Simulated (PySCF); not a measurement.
**Energy and gradient calculation of CBrCl3**

System: CBrCl3, SMILES ClC(Cl)(Cl)Br.
Method: HF/3-21G, RHF (PySCF 2.14.0).

The geometry comes from this level: PBE0-D4/def2-TZVP. Figures and captions count atoms from 1; the log counts them from 0 in places.

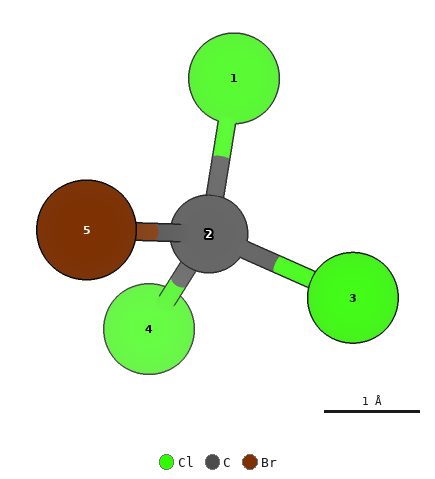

*The structure as given in the input (ball-and-stick view, seen at a tilt; atoms are numbered from 1 in the order of the input).*

Input file (job.py)
```python
# ClC(Cl)(Cl)Br
import pyscf.grad
from pyscf import gto, scf

mol = gto.M(
    atom='geometry.xyz',
    charge=0,
    verbose=3,
    max_memory=1860,
    basis='3-21g',
)

calc0 = scf.RHF(mol)
calc0.conv_tol = 1e-10
calc0.kernel()
if not calc0.converged:
    calc0 = calc0.newton().run(calc0.mo_coeff, calc0.mo_occ)

energy = calc0.e_tot
print('E = %.10f Eh' % energy)
grad = calc0.Gradients().kernel()
dip = calc0.dip_moment()
pop, q = calc0.mulliken_pop()
```

File geometry.xyz
```
5
CBrCl3
Cl     0.187020    -0.494770     1.692190
C     -0.024570    -0.031530     0.008500
Cl    -1.695240     0.443310    -0.269970
Cl     0.388290    -1.386010    -1.035110
Br     1.144500     1.469020    -0.395610
```

Machine: 1 thread of Intel Xeon @ 2.50GHz (Skylake/Cascade Lake), 189 GiB of memory available, shared host.

Command:
```bash
OMP_NUM_THREADS=1 python job.py
```

What the program printed
```
converged SCF energy = -3969.5207767291
E = -3969.5207767291 Eh
--------------- RHF gradients ---------------
         x                y                z
0 Cl    -0.0039244728     0.0123238042    -0.0401509911
1 C    -0.0186024765    -0.0238722602     0.0064315395
2 Cl     0.0405511938    -0.0098391495     0.0062072492
3 Cl    -0.0086788661     0.0333819033     0.0242840633
4 Br    -0.0093453784    -0.0119942977     0.0032281391
----------------------------------------------
Dipole moment(X, Y, Z, Debye):  0.44218,  0.56760, -0.15282
 ** Mulliken pop  **
pop of  0 Cl 1s           1.99869
pop of  0 Cl 2s           1.96136
pop of  0 Cl 3s           1.14826
pop of  0 Cl 4s           0.82677
pop of  0 Cl 2px          1.97230
pop of  0 Cl 2py          1.97160
pop of  0 Cl 2pz          1.96075
pop of  0 Cl 3px          1.12461
pop of  0 Cl 3py          1.10243
pop of  0 Cl 3pz          0.77158
pop of  0 Cl 4px          0.84442
pop of  0 Cl 4py          0.80794
pop of  0 Cl 4pz          0.27343
pop of  1 C 1s            1.98962
pop of  1 C 2s            0.31172
pop of  1 C 3s            1.40940
pop of  1 C 2px           0.46531
pop of  1 C 2py           0.46802
pop of  1 C 2pz           0.46161
pop of  1 C 3px           0.63545
pop of  1 C 3py           0.65639
pop of  1 C 3pz           0.60698
pop of  2 Cl 1s           1.99869
pop of  2 Cl 2s           1.96136
pop of  2 Cl 3s           1.14826
pop of  2 Cl 4s           0.82677
pop of  2 Cl 2px          1.96092
pop of  2 Cl 2py          1.97158
pop of  2 Cl 2pz          1.97215
pop of  2 Cl 3px          0.77608
pop of  2 Cl 3py          1.10242
pop of  2 Cl 3pz          1.12013
pop of  2 Cl 4px          0.27987
pop of  2 Cl 4py          0.80830
pop of  2 Cl 4pz          0.83762
pop of  3 Cl 1s           1.99869
pop of  3 Cl 2s           1.96136
pop of  3 Cl 3s           1.14826
pop of  3 Cl 4s           0.82677
pop of  3 Cl 2px          1.97179
pop of  3 Cl 2py          1.96488
pop of  3 Cl 2pz          1.96798
pop of  3 Cl 3px          1.10898
pop of  3 Cl 3py          0.89681
pop of  3 Cl 3pz          0.99284
pop of  3 Cl 4px          0.81921
pop of  3 Cl 4py          0.47485
pop of  3 Cl 4pz          0.63173
pop of  4 Br 1s           1.99982
pop of  4 Br 2s           1.99703
pop of  4 Br 3s           2.00142
pop of  4 Br 4s           0.79174
pop of  4 Br 5s           1.16341
pop of  4 Br 2px          1.99654
pop of  4 Br 2py          1.99630
pop of  4 Br 2pz          1.99687
pop of  4 Br 3px          1.99042
pop of  4 Br 3py          1.98892
pop of  4 Br 3pz          1.99246
pop of  4 Br 4px          0.75145
pop of  4 Br 4py          0.66705
pop of  4 Br 4pz          0.86622
pop of  4 Br 5px          0.81435
pop of  4 Br 5py          0.63160
pop of  4 Br 5pz          1.06286
pop of  4 Br 3dxy         1.99743
pop of  4 Br 3dyz         1.99930
pop of  4 Br 3dz^2        1.99918
pop of  4 Br 3dxz         1.99950
pop of  4 Br 3dx2-y2      1.99917
 ** Mulliken atomic charges  **
charge of    0Cl =      0.23586
charge of    1C =     -1.00450
charge of    2Cl =      0.23586
charge of    3Cl =      0.23585
charge of    4Br =      0.29694
```

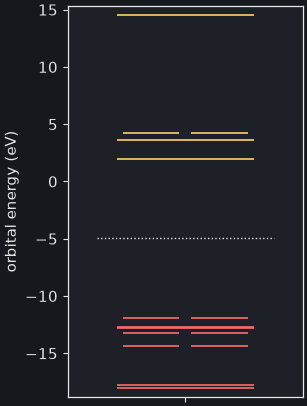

*Orbital energies near the frontier; the dotted line parts filled from empty levels, and levels within 0.02 eV of each other stand side by side.*

Highest filled −11.88 eV, lowest empty 1.93 eV, 13.81 eV apart.

Results in brief

| quantity | value |
| --- | --- |
| outcome | converged |
| total energy | −3969.520777 hartree |
| basis functions | 70 |
| largest force | 2.169 eV/Å |
| HOMO | −11.88 eV |
| LUMO | 1.93 eV |
| dipole moment | 0.74 D |
| wall time | 8.4 s |
| peak memory | 0.14 GiB |
